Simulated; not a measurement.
## 1T-SbSCl monolayer: dipole of the cell against applied field, fitted and tested on a withheld row

System: 1T-SbSCl monolayer, 1 Cl, 1 Sb and 1 S in the cell. Cell as run: a = 3.892, b = 3.892, c = 21.194 Å, angles 90.0, 90.0, 120.0°, 3 atoms. From the study “1T-SbSCl monolayer in a perpendicular field”.

Method: plane-wave DFT, PBE-D3(BJ), built-in PAW; response to a field along the normal, atoms held. The program's warnings: xc potential rough in thin density. Semilocal functionals give gaps that are too small, and excitons are not included. The field series itself is without spin-orbit coupling.

Computed values, one withheld:

| applied field (V/Å) | dipole of the cell (e·Å) |
| --- | --- |
| -0.2 | -0.0350 |
| -0.1 | ? |
| 0 | 0.0339 |
| 0.1 | 0.0683 |
| 0.2 | 0.1027 |
| 0.35 | 0.1543 |

**Question.** Choose a law, fit it, and give the withheld dipole of the cell (applied field = -0.1 V/Å).

**Law.** In a weak field the induced dipole is proportional to the field, so the points should lie on a straight line whose intercept is the permanent dipole. In symbols, p = c0 + c1 F, with dipole of the cell in e·Å.

**Fit.** Least squares on 5 rows: the means are 0.09 for F and 0.06484 for the value; the sums about the means are Sxx = 0.172 and Sxy = 0.059197. So c1 = Sxy/Sxx = 0.344169 and c0 = 0.06484 − c1 × 0.09 = 0.033865.

| applied field (V/Å) | computed | fit | computed − fit |
| --- | --- | --- | --- |
| -0.2 | -0.0350 | -0.03497 | -0.00003 |
| 0 | 0.0339 | 0.03386 | 0.00004 |
| 0.1 | 0.0683 | 0.06828 | 0.00002 |
| 0.2 | 0.1027 | 0.10270 | 0.00000 |
| 0.35 | 0.1543 | 0.15432 | -0.00002 |

The slope, 0.344 e Å²/V, is the response of the cell; times 14.40 eV Å it is a polarisability volume α of 4.96 Å³. Over the cell's area of 13.12 Å², 4πα/A = 4.75 Å, which in a slab model is d (1 − 1/ε).

**Prediction.** At applied field = -0.1 V/Å the law predicts -0.00055 e·Å. The computed value is -0.0005 e·Å, within one unit of its last digit of the prediction. The row lies between fitted rows, so this is an interpolation. The miss is of the size of the rounding of the printed values.

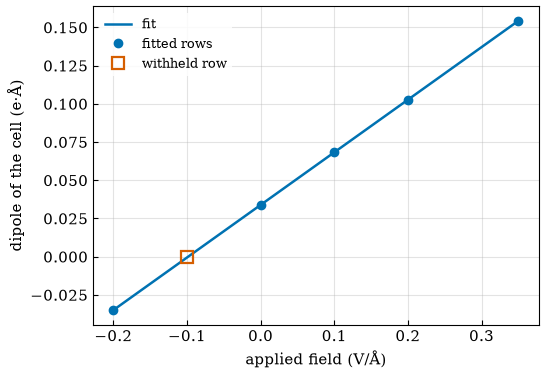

The rows, the fitted law and the withheld row.

Wall times in the study that this comes from, which may hold more runs than are used here (PBE-D3(BJ), SbSCl, 3 atoms, k-mesh 12×12×1, cutoff 420 eV), all on 2 threads of Intel Xeon 6975P-C (Granite Rapids), shared host:

| run | runs | wall time |
| --- | --- | --- |
| SCF, bands and DOS | 2 | 12 to 13 s each |
| SCF and bands | 4 | 5.3 to 5.9 s each |

[Hosts, paths, dates, database ids (printed as entryN), source tags and the programs' standing remarks are cut or masked in the printed files.]

[Maps of the electrostatic potential energy from the program leave out the sawtooth potential of an applied field or a dipole correction, so their vacuum need not be flat; planar profiles and work functions include it.]
